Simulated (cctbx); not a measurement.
# What bonding does to the structure factors of YTe

YTe in the cubic space group Fm3̄m; a = 6.161 Å. Static structure factors of the conventional cell, from a density by PBE in GPAW (a 450 eV cutoff and 7 × 7 × 7 k-points), are set against those of free spherical atoms at the same places. The geometry is the one relaxed with PBE. The right panel gives the relative changes of the structure factors for X-rays and for electrons, without the weakest reflections.

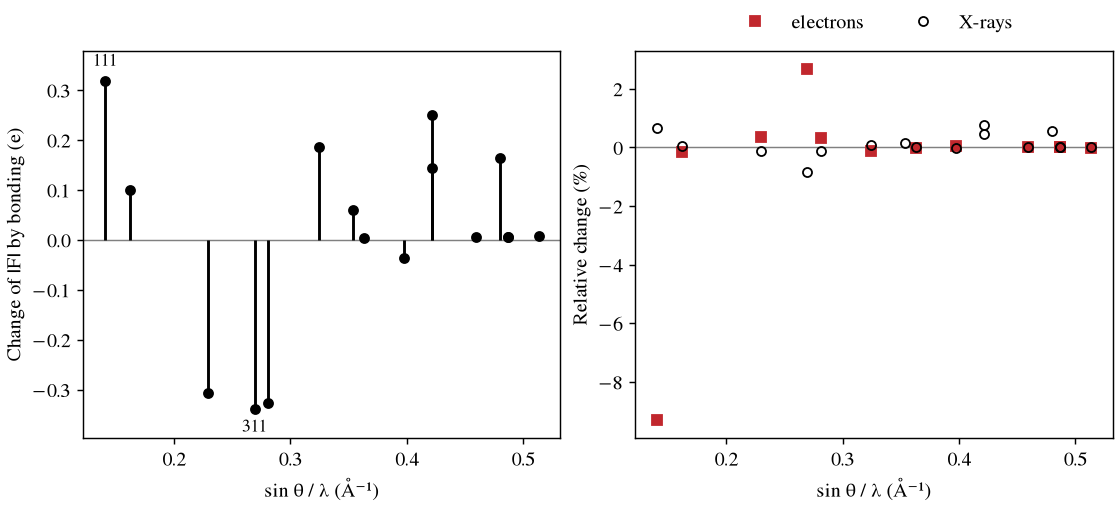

Among the reflections shown the largest change is on 311: |F| goes from 39.88 to 39.55 e, a change of −0.8 %. Electrons feel the nuclei and the electrons together, and at low angles the two nearly cancel, so the same change of density weighs more: for electrons the structure factor of 111 changes by −9.3 %, for X-rays by 0.7 %.

```
reflection  d (Å)  free atoms (e)  crystal (e)  change (e)
       111  3.557           48.58        48.90       0.319
       200  3.080          305.57       305.67       0.100
       220  2.178          276.93       276.62      −0.307
       311  1.858           39.88        39.55      −0.338
       222  1.778          257.13       256.80      −0.327
       400  1.540          241.79       241.98       0.186
       331  1.413           35.70        35.76       0.059
       420  1.378          229.28       229.28       0.004
```

The run says nothing on whether this crystal structure is the stable one.

Values given without a source come from calculations.

Measured cost of this study's runs, whether or not they are used above (YTe), on shared hosts:

| program | run | level | atoms | k-mesh | cutoff | hardware | wall time |
| --- | --- | --- | --- | --- | --- | --- | --- |
| GPAW | SCF and density | PBE | 2 | 7×7×7 | 450 eV | 4 MPI ranks of Arm Neoverse V2 | 5.8 s |
| cctbx | structure factors | – | – | – | – | 1 thread of Arm Neoverse V2 | 0.27 s |

Each time is that of one step. Some steps read the files of earlier runs, which need not all be listed here.
